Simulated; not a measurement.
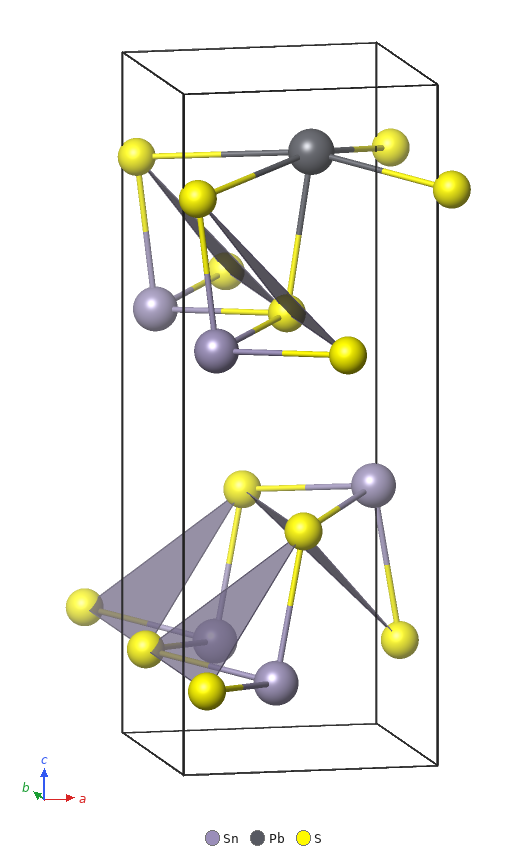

The figure gives a polyhedral picture of the atoms, viewed slightly off an axis. The edges of the conventional unit cell are marked. A few atoms beyond the faces are included.

Sn$_{3}$PbS$_{4}$, space group Pm (No. 6), a = 4.407 Å, b = 4.075 Å, c = 11.621 Å, α = 90.00°, β = 90.55°, γ = 90.00°. The cell started as a structure type filled with these elements by a generator (whether the compound takes this form wasn't checked). Earlier steps of the study, as a rule a relaxation of our own, may have changed the cell and positions, so they can lie some per cent off the listed ones. The program was used for an electronic-structure calculation on it.

This one geometry was computed with an electronic-structure code (DFT, plane waves, PAW) at three levels of theory: PBE, PBE with spin-orbit coupling and r2SCAN.

How does the band gap change with the level of theory?

Answer. PBE with spin-orbit coupling: a gap of 0.73 eV, indirect; PBE: a gap of 0.88 eV, indirect; r2SCAN: a gap of 1.09 eV, indirect.

Collect the results in a table.

Answer.
| level | cutoff (eV) | k-mesh of the run's cell | gap (eV) | pressure (GPa) |
| --- | --- | --- | --- | --- |
| PBE | 420 | 6×8×4 | 0.88 | 0.0 |
| PBE with spin-orbit coupling | 420 | 6×8×4 | 0.73 | -0.1 |
| r2SCAN | 500 | 6×8×4 | 1.09 | -1.2 |

Gaps are taken on the k-mesh, the band path or extra points of each run.

Wall time of the runs with 8 atoms in the input: PBE single point, 70 s; r2SCAN single point, 99 s; PBE single point with spin-orbit coupling, 2.3 min. They ran on 4 threads of Intel Xeon Platinum 8581C (Emerald Rapids). The times give a sense of scale, and aren't a controlled comparison. The hosts were shared, so the times are rough. The program was a development build.
